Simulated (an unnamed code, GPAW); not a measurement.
## Work function of W2CCl2 MXene monolayer at several levels

Wanted: work functions and dipole of W2CCl2 MXene monolayer, with the cost of each level.

Calculated with GPAW 26.7.0 and the unnamed code; unnamed-code plane waves; layer without images along its normal, relaxation of atoms and in-plane cell, in the first sound run; inputs show where later runs differ.

### 1. The starting structure

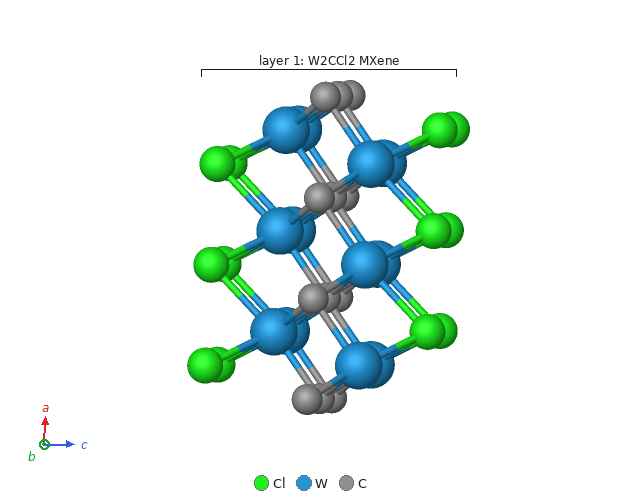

The starting structure, seen from the side, with the c axis across the page (chlorine green, tungsten blue, carbon grey). 3×2×1 cells are drawn. Some periodic images of atoms are drawn too.

The cell holds 5 atoms: 2 Cl, 2 W and 1 C. Its edges and angles: a = 3.125 Å, b = 3.125 Å, c = 21.863 Å, α = 90.0°, β = 90.0°, γ = 120.0°. Vacuum lies along c.

### 2. Relaxation

The atoms are relaxed first, since the surface dipole, and with it the work function, follows the positions of the outer layers.

Contents of input.yaml:

```yaml
crystal:
  lattice:
    - [3.125408, 0.0, 0.0]
    - [-1.562704, 2.7066827252, 0.0]
    - [0.0, 0.0, 21.8631248253]
  atoms:
    - { symbol: Cl, position: [0.3333333333, 0.6666666667, 0.3659129271] }
    - { symbol: W, position: [0.6666666667, 0.3333333333, 0.4435943975] }
    - { symbol: C, position: [0.0, 0.0, 0.5] }
    - { symbol: W, position: [0.3333333333, 0.6666666667, 0.5564056025] }
    - { symbol: Cl, position: [0.6666666667, 0.3333333333, 0.6340870729] }
  periodic: [true, true, false]
kpoints:
  mp_grid: { grid: [12, 12, 1] }
hamiltonian:
  xc: pbe
scf:
  occupations: { method: fermi_dirac, width: 0.05 }
relax:
  f_tol: 0.01
  max_steps: 90
  cell: {}
```

Command:

```
$ dft run input.yaml --threads 4 --pin off --max-ram 8192MiB --backend cpu --events-out ev --progress --plain --runs-dir out
```

Numbers of over 12 decimals in the logs are rounded to 6 here.

Output:

```text
Warning: crystal.periodic: the lattice vector that does not repeat stood 0.000° off the slab's normal, 21.863 Å along it as the deck builds it. The run solves the slab on a vector along the normal, 35.526 Å long, with every atom where it was (on the deck's vector they left 16.00 Å outside them, and the widest stretch free of ions among them is 1.70 Å). A fractional position that the run reports is one of the run's ce [...]
crystal.periodic: the lattice vector that does not repeat stood 0.000° off the slab's normal, 21.863 Å along it as the deck builds it. The run solves the slab on a vector along the normal, 35.526 Å long, with every atom where it was (on the deck's vector they left 16.00 Å outside them, and the widest stretch free of ions among them is 1.70 Å). A fractional position that the run reports is one of the run's cell, which [...]
Engine: dft, x86_64-unknown-linux-gnu
Pseudopotentials: kind: paw
Pseudopotential: Cl, paw, valence charge 7, recommended cutoff 420 eV (normal), Cl.paw
Pseudopotential: W, paw, valence charge 14, recommended cutoff 420 eV (normal), W.paw
Pseudopotential: C, paw, valence charge 4, recommended cutoff 420 eV (normal), C.paw
Functional definition: PBE
  parameter kappa = 0.804
  parameter beta = 0.066725
  exchange = pbe_x(kappa = kappa, mu = beta*pi^2/3)
  correlation = pbe_c(beta = beta)
Crystal: 5 atoms, lattice volume = 300.534 Å³
Basis set: ecut = 420 eV, 5819 PW (Γ), exchange–correlation on 48×48×480 points (8 copies of the dense FFT grid, shifted against one another)
Bands: 28, of which v1, the nominal top of the filled ones, is band 23 counted from 1 (22 counted from 0)
Symmetry: 12 space group operations
Space group: P-3m1 (ITA 164), of the structure as read, at distance tolerance 6.7e-5 Å
k-points: 19 of 144
Non-local potential: Cl, projectors of the file, l = 0: 2, l = 1: 2, l = 2: 2
Non-local potential: W, projectors of the file, l = 0: 3, l = 1: 2, l = 2: 2, l = 3: 1
Non-local potential: C, projectors of the file, l = 0: 2, l = 1: 2, l = 2: 1
PAW form: soft (Blöchl's): semilocal exchange-correlation on the pseudo side does not see the compensation charge
PAW one-centre angular grid: Cl, 110 points (default); XC on 64 Gauss nodes
PAW one-centre angular grid: W, 590 points (default); XC on 64 Gauss nodes
PAW one-centre angular grid: C, 110 points (default); XC on 64 Gauss nodes
Initial density: superposition of atomic densities (neutral atoms: chi_scale 0, normalization atom), corrected by the library's trained network
Initial wavefunctions: pseudopotential atomic-orbital guess
Functional: x = pbe(κ = 0.804, μ = 0.219515), c = pbe(β = 0.066725)
SCF iter   1: F=—  HF=-23179.227590 eV  |F-HF|=—  |Δ(HF+E_count)|=         —  Δρ=7.65e-3  dr2=9.00e-1  ethr=1.77e-3  ⟨swp⟩=13.4  Hψ=4153  notcnv=0
preconditioner: auto → LDOS  [metal: Δε(μ)=0.075 eV  Ē_g=8.820 eV  σ=0.050 eV  W_gap=0.36  n_scr=22 (ndim 8)  ℏωp=11.7 eV  f_vac=0.736  D(μ)=3.72/eV (n_scr^D=16)  β→1.0]
SCF iter   2: F=—  HF=-23179.113924 eV  |F-HF|=—  |Δ(HF+E_count)|=   1.14e-1  Δρ=2.58e-3  dr2=4.21e-2  ethr=1.77e-3  ⟨swp⟩=3.1  Hψ=963  notcnv=0
SCF iter   3: F=—  HF=-23179.110210 eV  |F-HF|=—  |Δ(HF+E_count)|=   3.71e-3  Δρ=1.30e-3  dr2=1.23e-2  ethr=9.15e-5  ⟨swp⟩=3.3  Hψ=1292  notcnv=0
SCF iter   4: F=—  HF=-23179.108795 eV  |F-HF|=—  |Δ(HF+E_count)|=   1.42e-3  Δρ=4.88e-4  dr2=1.22e-3  ethr=2.67e-5  ⟨swp⟩=3.3  Hψ=1123  notcnv=0
SCF iter   5: F=—  HF=-23179.108494 eV  |F-HF|=—  |Δ(HF+E_count)|=   3.02e-4  Δρ=1.18e-4  dr2=5.97e-5  ethr=2.64e-6  ⟨swp⟩=3.3  Hψ=1193  notcnv=0
SCF iter   6: F=—  HF=-23179.108426 eV  |F-HF|=—  |Δ(HF+E_count)|=   6.71e-5  Δρ=2.96e-5  dr2=2.22e-6  ethr=1.30e-7  ⟨swp⟩=3.3  Hψ=1192  notcnv=0
SCF iter   7: F=-23179.108429 eV  HF=-23179.108429 eV  |F-HF|=6.95e-8  |Δ(HF+E_count)|=   2.76e-6  Δρ=5.68e-6  dr2=8.69e-8  ethr=2.17e-10  ⟨swp⟩=7.4  Hψ=4038  notcnv=0
SCF 1 converged in 7 iterations: F = -23179.108429 eV  dr2 = 8.69e-8
  greatest PAW one-centre occupation: 0.999 electrons in one spin orbital (limit 2), on the W atom at site 3 (counted from 0), in its partial waves of l = 0
relax step   1: F+E_penalty+E_count = -23179.10842926 eV  Δ(F+E_penalty+E_count) = +0.000e0 eV  max|allowed force component| = 1.828e0 eV/Å  Δτ_max = 0.0000 Å  P = +0.504 N/m  Ω = 300.534 Å³  fix = [c, alpha, beta]  reactions: c +0.000 N/m  (7 SCF iters, dr2 threshold 1.00e-7 eV, accepted)
Crystal: 5 atoms, lattice volume = 290.149 Å³
Basis set: ecut = 420 eV, 5627 PW (Γ), exchange–correlation on 48×48×480 points (8 copies of the dense FFT grid, shifted against one another)
Initial density: handed on by an earlier stage of this run
Initial wavefunctions: those handed on with the density
iter 1 solved again at ethr=8.75e-4 eV; its pass at ethr=3.10e-3 eV (dr2=4.02e-1 eV) is discarded
SCF iter   1: F=—  HF=-23179.538038 eV  |F-HF|=—  |Δ(HF+E_count)|=         —  Δρ=7.57e-3  dr2=4.06e-1  ethr=8.75e-4  ⟨swp⟩=2.1  Hψ=4667  notcnv=0
preconditioner: auto → LDOS  [metal: Δε(μ)=0.044 eV  Ē_g=8.760 eV  σ=0.050 eV  W_gap=0.22  n_scr=22 (ndim 8)  ℏωp=11.9 eV  f_vac=0.726  D(μ)=3.61/eV (n_scr^D=16)  β→1.0]
SCF iter   2: F=—  HF=-23179.485966 eV  |F-HF|=—  |Δ(HF+E_count)|=   5.21e-2  Δρ=2.47e-3  dr2=6.83e-2  ethr=8.75e-4  ⟨swp⟩=2.8  Hψ=898  notcnv=0
SCF iter   3: F=—  HF=-23179.478717 eV  |F-HF|=—  |Δ(HF+E_count)|=   7.25e-3  Δρ=1.72e-3  dr2=2.33e-2  ethr=1.49e-4  ⟨swp⟩=3.6  Hψ=1258  notcnv=0
SCF iter   4: F=—  HF=-23179.474756 eV  |F-HF|=—  |Δ(HF+E_count)|=   3.96e-3  Δρ=4.91e-4  dr2=1.22e-3  ethr=5.06e-5  ⟨swp⟩=2.7  Hψ=1100  notcnv=0
SCF iter   5: F=—  HF=-23179.474502 eV  |F-HF|=—  |Δ(HF+E_count)|=   2.54e-4  Δρ=1.17e-4  dr2=4.05e-5  ethr=2.66e-6  ⟨swp⟩=3.9  Hψ=1361  notcnv=0
SCF iter   6: F=—  HF=-23179.474447 eV  |F-HF|=—  |Δ(HF+E_count)|=   5.52e-5  Δρ=2.60e-5  dr2=1.32e-6  ethr=8.80e-8  ⟨swp⟩=3.4  Hψ=1265  notcnv=0
SCF iter   7: F=-23179.474451 eV  HF=-23179.474451 eV  |F-HF|=2.38e-7  |Δ(HF+E_count)|=   3.84e-6  Δρ=6.87e-6  dr2=1.53e-7  ethr=1.09e-9  ⟨swp⟩=8.8  Hψ=3138  notcnv=0
SCF 2 converged in 7 iterations: F = -23179.474451 eV  dr2 = 1.53e-7
relax step   2: F+E_penalty+E_count = -23179.47445101 eV  Δ(F+E_penalty+E_count) = -3.660e-1 eV  max|allowed force component| = 6.852e-1 eV/Å  Δτ_max = 0.1943 Å  P = +0.334 N/m  Ω = 290.149 Å³  energy of the carried Pulay correction = +1.766e-3 eV  fix = [c, alpha, beta]  reactions: c +0.000 N/m  (7 SCF iters, dr2 threshold 5.00e-7 eV, accepted)
Crystal: 5 atoms, lattice volume = 290.999 Å³
[...]
[... from here on, the SCF cycles and remarks between the steps are left out ...]
relax step   4: F+E_penalty+E_count = -23179.46601494 eV  Δ(F+E_penalty+E_count) = +7.632e-2 eV  max|allowed force component| = 3.082e0 eV/Å  Δτ_max = 0.1662 Å  P = +15.823 N/m  Ω = 295.077 Å³  energy of the carried Pulay correction = +9.204e-4 eV  fix = [c, alpha, beta]  (7 SCF iters, dr2 threshold 5.00e-7 eV, rejected (line search))
relax step   5: F+E_penalty+E_count = -23179.85030253 eV  Δ(F+E_penalty+E_count) = -3.080e-1 eV  max|allowed force component| = 1.295e0 eV/Å  Δτ_max = 0.0830 Å  P = +4.786 N/m  Ω = 303.223 Å³  energy of the carried Pulay correction = -4.474e-4 eV  fix = [c, alpha, beta]  reactions: c +0.000 N/m  (11 SCF iters, accepted)
relax step   6: F+E_penalty+E_count = -23180.08092490 eV  Δ(F+E_penalty+E_count) = -2.306e-1 eV  max|allowed force component| = 7.542e-1 eV/Å  Δτ_max = 0.0972 Å  P = +5.831 N/m  Ω = 315.054 Å³  energy of the carried Pulay correction = -2.370e-3 eV  fix = [c, alpha, beta]  reactions: c +0.000 N/m  (6 SCF iters, dr2 threshold 5.00e-7 eV, accepted)
relax step   7: F+E_penalty+E_count = -23180.29720553 eV  Δ(F+E_penalty+E_count) = -2.163e-1 eV  max|allowed force component| = 5.051e-1 eV/Å  Δτ_max = 0.1026 Å  P = +1.379 N/m  Ω = 332.282 Å³  energy of the carried Pulay correction = -5.040e-3 eV  fix = [c, alpha, beta]  reactions: c +0.000 N/m  (6 SCF iters, dr2 threshold 5.00e-7 eV, accepted)
relax step   8: F+E_penalty+E_count = -23180.45810121 eV  Δ(F+E_penalty+E_count) = -1.609e-1 eV  max|allowed force component| = 7.723e-1 eV/Å  Δτ_max = 0.1940 Å  P = -0.394 N/m  Ω = 354.826 Å³  energy of the carried Pulay correction = -8.324e-3 eV  fix = [c, alpha, beta]  reactions: c -0.000 N/m  (6 SCF iters, dr2 threshold 5.00e-7 eV, accepted)
relax step   9: F+E_penalty+E_count = -23180.47164904 eV  Δ(F+E_penalty+E_count) = -1.355e-2 eV  max|allowed force component| = 1.575e-1 eV/Å  Δτ_max = 0.0474 Å  P = +0.513 N/m  Ω = 347.835 Å³  energy of the carried Pulay correction = -7.330e-3 eV  fix = [c, alpha, beta]  reactions: c +0.000 N/m  (5 SCF iters, dr2 threshold 5.00e-7 eV, accepted)
relax step  10: F+E_penalty+E_count = -23180.47869526 eV  Δ(F+E_penalty+E_count) = -7.046e-3 eV  max|allowed force component| = 9.503e-2 eV/Å  Δτ_max = 0.0272 Å  P = +0.110 N/m  Ω = 350.728 Å³  energy of the carried Pulay correction = -7.744e-3 eV  fix = [c, alpha, beta]  reactions: c +0.000 N/m  (5 SCF iters, dr2 threshold 5.00e-7 eV, accepted)
relax step  11: F+E_penalty+E_count = -23180.47923028 eV  Δ(F+E_penalty+E_count) = -5.350e-4 eV  max|allowed force component| = 2.234e-2 eV/Å  Δτ_max = 0.0108 Å  P = +0.125 N/m  Ω = 350.945 Å³  energy of the carried Pulay correction = -7.775e-3 eV  fix = [c, alpha, beta]  reactions: c +0.000 N/m  (5 SCF iters, dr2 threshold 5.00e-7 eV, accepted)
relax step  12: F+E_penalty+E_count = -23180.47928098 eV  Δ(F+E_penalty+E_count) = -5.070e-5 eV  max|allowed force component| = 3.971e-4 eV/Å  Δτ_max = 0.0021 Å  P = +0.004 N/m  Ω = 351.164 Å³  energy of the carried Pulay correction = -7.806e-3 eV  fix = [c, alpha, beta]  reactions: c +0.000 N/m  (5 SCF iters, dr2 threshold 3.12e-8 eV, accepted)
relax step  13: F+E_penalty+E_count = -23180.49501643 eV  Δ(F+E_penalty+E_count) = -1.574e-2 eV  max|allowed force component| = 2.049e-3 eV/Å  Δτ_max = 0.0000 Å  P = +0.201 N/m  Ω = 351.164 Å³  fix = [c, alpha, beta]  reactions: c +0.000 N/m  stress off target by 2.01e-1 N/m on what of the cell is left free  SCF on the basis re-selected at this cell (its energy is not comparable with the rows above)  (7 SCF iters)
relax step  14: F+E_penalty+E_count = -23180.49504308 eV  Δ(F+E_penalty+E_count) = -2.665e-5 eV  max|allowed force component| = 3.003e-4 eV/Å  Δτ_max = 0.0016 Å  P = +0.010 N/m  Ω = 351.688 Å³  energy of the carried Pulay correction = -7.390e-5 eV  fix = [c, alpha, beta]  reactions: c +0.000 N/m  (4 SCF iters, dr2 threshold 4.03e-8 eV, accepted)
iter 1 solved again at ethr=6.85e-8 eV; its pass at ethr=3.10e-3 eV (dr2=3.15e-5 eV) is discarded
SCF iter   1: F=—  HF=-23180.495023 eV  |F-HF|=—  |Δ(HF+E_count)|=         —  Δρ=1.22e-5  dr2=2.20e-8  ethr=6.85e-8  ⟨swp⟩=7.3  Hψ=7035  notcnv=0
SCF iter   2: F=—  HF=-23180.495115 eV  |F-HF|=—  |Δ(HF+E_count)|=   9.13e-5  Δρ=1.38e-6  dr2=1.03e-8  ethr=4.77e-11  ⟨swp⟩=6.2  Hψ=2183  notcnv=0
SCF iter   3: F=—  HF=-23180.495112 eV  |F-HF|=—  |Δ(HF+E_count)|=   2.78e-6  Δρ=7.37e-7  dr2=1.57e-9  ethr=2.24e-11  ⟨swp⟩=3.7  Hψ=1228  notcnv=0
SCF iter   4: F=—  HF=-23180.495114 eV  |F-HF|=—  |Δ(HF+E_count)|=   2.45e-6  Δρ=1.63e-7  dr2=4.67e-11  ethr=3.42e-12  ⟨swp⟩=3.9  Hψ=1203  notcnv=0
SCF iter   5: F=-23180.495115 eV  HF=-23180.495115 eV  |F-HF|=1.45e-8  |Δ(HF+E_count)|=   3.24e-7  Δρ=2.58e-8  dr2=2.91e-12  ethr=1.00e-12  ⟨swp⟩=12.5  Hψ=4328  notcnv=0
SCF 15 converged in 5 iterations: F = -23180.495115 eV  dr2 = 2.91e-12
relax step  15: F+E_penalty+E_count = -23180.49511473 eV  Δ(F+E_penalty+E_count) = -7.165e-5 eV  max|allowed force component| = 3.501e-4 eV/Å  Δτ_max = 0.0000 Å  P = +0.010 N/m  Ω = 351.688 Å³  fix = [c, alpha, beta]  reactions: c +0.000 N/m  stress off target by 1.03e-2 N/m on what of the cell is left free  SCF on the basis re-selected at this cell (its energy is not comparable with the rows above)  (5 SCF iters)
basis re-selected at this cell: Δ(F+E_penalty+E_count) = -7.165e-5 eV, ΔP = -0.000 N/m vs the last step (what re-selecting the basis moved, of the pressure what is left beyond the Pulay correction that the steps carried, after the strain that the cell walked since its last selection, with what the two solves' SCF thresholds leave and, on support functions, any second-order correction that the steps lacked; it is no m [...]
SCF converged after 5 iterations
Free energy (F): -23180.495115 eV
Harris-Foulkes:  -23180.495115 eV  (|F-HF|=1.45e-8)
Internal energy: -23180.478216 eV  (E = F + TS)
E sigma→0 (E₀):  -23180.486665 eV
Entropy (-TS):   -0.016899 eV (-3.380 meV/atom)
Fermi energy:    -4.040129 eV
--- Per-component energies (eV) ---
  E_band       = -1172.283649
  E_kinetic    = 1315.592286
  E_local      = -135456.794249  (includes V_loc(G=0)·N_el)
  E_nonlocal   = 87.125947
  E_hartree    = 66957.001858
  E_xc         = -795.839394
  E_vxc        = -780.902369  (∫ρ·V_xc dr)
  E_paw        = -18543.391829  (= ΣΔE_a)
  E_vpaw       = -251.309418  (= ΣTr[D̂ρ^β])
  E_aug_tail   = 0.000062  (compensation charges beyond the density's cutoff)
  E_ewald      = 63255.827102
  E_smearing   = -0.016899  (= −TS)
  E_closure    = 0.000000  (closes the sum)
  Σ components = -23180.495115   (vs F -23180.495115, Δ=0.00e0)
--- Forces (eV/Å), atoms counted from 1 ---
  atom   1  Cl     0.00000000    -0.00000000     0.00035005
  atom   2  W      0.00000000     0.00000000     0.00022400
  atom   3  C     -0.00000000     0.00000000     0.00000000
  atom   4  W      0.00000000    -0.00000000    -0.00022400
  atom   5  Cl    -0.00000000     0.00000000    -0.00035005
  max |Σ_I F_I| component: 1.39e-17 eV/Å
--- 2D stress c σ (N/m, compression-positive) ---
        0.010312      -0.000000       0.000000
        0.000000       0.010312      -0.000000
        0.000000      -0.000000       0.000000
  P = ½ c Tr σ = 0.0103 N/m
--- Relaxed structure (13 steps of the walk, 12 accepted, 2 SCFs on fresh bases) ---
  F+E_penalty+E_count = -23180.49511473 eV   max|allowed force component| = 3.501e-4 eV/Å   (the final SCF, on the basis selected at the relaxed cell)
  cell:  # Å, volume = 351.6883 Å³
    - [3.380952, 0, 0]
    - [-1.690476, 2.927990, 0]
    - [0, 0, 35.526250]
  atoms:
    - { symbol: Cl, position: [0.333333, 0.666667, 0.230947] }
    - { symbol: W, position: [0.666667, 0.333333, 0.281917] }
    - { symbol: C, position: [0, 0, 0.307704] }
    - { symbol: W, position: [0.333333, 0.666667, 0.333491] }
    - { symbol: Cl, position: [0.666667, 0.333333, 0.384460] }
```

Run time: 35 s. Hardware: 4 threads of Intel Xeon Platinum 8488C (Sapphire Rapids), shared host; peak memory 0.81 GiB.

Step by step:

```
step  energy less that of the first step (eV)  largest force component (eV/Å)  volume (Å³)
   1                                   0.0000                          1.8278       300.53
   2                                  -0.3660                          0.6852       290.15
   3                                  -0.4339                          0.8937       291.00
   4                                  -0.3576                          3.0818       295.08
   5                                  -0.7419                          1.2954       303.22
   6                                  -0.9725                          0.7542       315.05
   7                                  -1.1888                          0.5051       332.28
   8                                  -1.3497                          0.7723       354.83
   9                                  -1.3632                          0.1575       347.84
  10                                  -1.3703                          0.0950       350.73
  11                                  -1.3708                          0.0223       350.95
  12                                  -1.3709                          0.0004       351.16
 13*                                  -1.3866                          0.0020       351.16
  14                                  -1.3866                          0.0003       351.69
 15*                                  -1.3867                          0.0003       351.69
```

Relaxation steps marked * repeat the geometry before them on a plane-wave basis chosen anew for their cell, so energy and pressure can jump there. Relaxation step 4 was tried and not accepted.

Forces are held to the 12 operations that the run works with; a distortion that breaks them can't arise in this run.

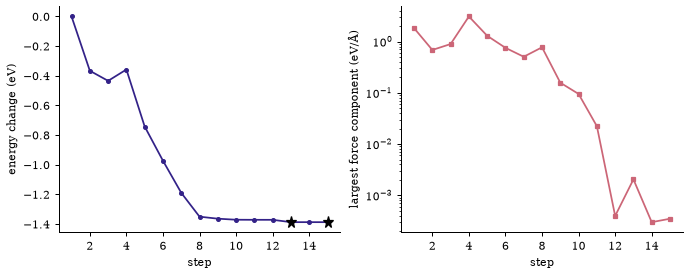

Energy and largest force along the relaxation. Stars mark steps on a basis chosen anew.

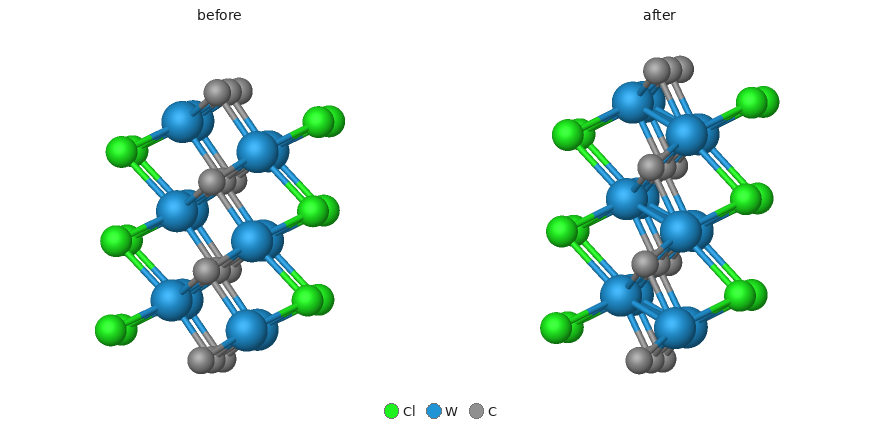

The structure before and after the relaxation, drawn at the same scale.

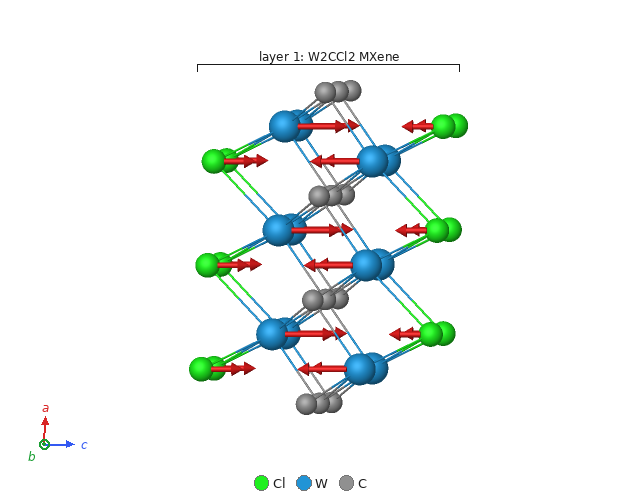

Displacements in the relaxation, exaggerated, measured against the changing cell; the longest in the cell stands for 0.32 Å. 3×2×1 cells are drawn. Some periodic images of atoms are drawn too.

```
cell as run  before  after  change
      a (Å)   3.125  3.381  +8.2 %
      b (Å)   3.125  3.381  +8.2 %
```

The atoms that moved most (Å, along periodic axes as changes of fractional coordinates times the final cell, across vacuum about the mean position):

```
atom     dx     dy      dz  length
  W2  0.000  0.000   0.317   0.317
  W4  0.000  0.000  -0.317   0.317
 Cl5  0.000  0.000  -0.205   0.205
 Cl1  0.000  0.000   0.205   0.205
```

Final coordinates:

```xyz
5
Lattice="3.3810 0.0000 0.0000 -1.6905 2.9280 0.0000 0.0000 0.0000 35.5262" Properties=species:S:1:pos:R:3
Cl    0.0000    1.9520    8.2047
W     1.6905    0.9760   10.0154
C     0.0000    0.0000   10.9316
W     0.0000    1.9520   11.8477
Cl    1.6905    0.9760   13.6584
```

Numbers from this step:

| Property | Result |
| --- | --- |
| free energy | -23180.4951 eV |
| smearing term TS | 0.01690 eV |
| gap by band count | 0.1230 eV |
| symmetry operations | 12 |

The relaxation lowered the energy of the cell by 1.39 eV.

(Part 1 of 3 ends here.)

[Logs are printed without paths, hosts, clocks, repeated set-up lines and the standing remarks that a program may print on its own settings, such as how far it seeks lower states.]

[Hosts, paths, dates, database ids (printed as entryN), source tags and the programs' standing remarks are cut or masked in the printed files.]
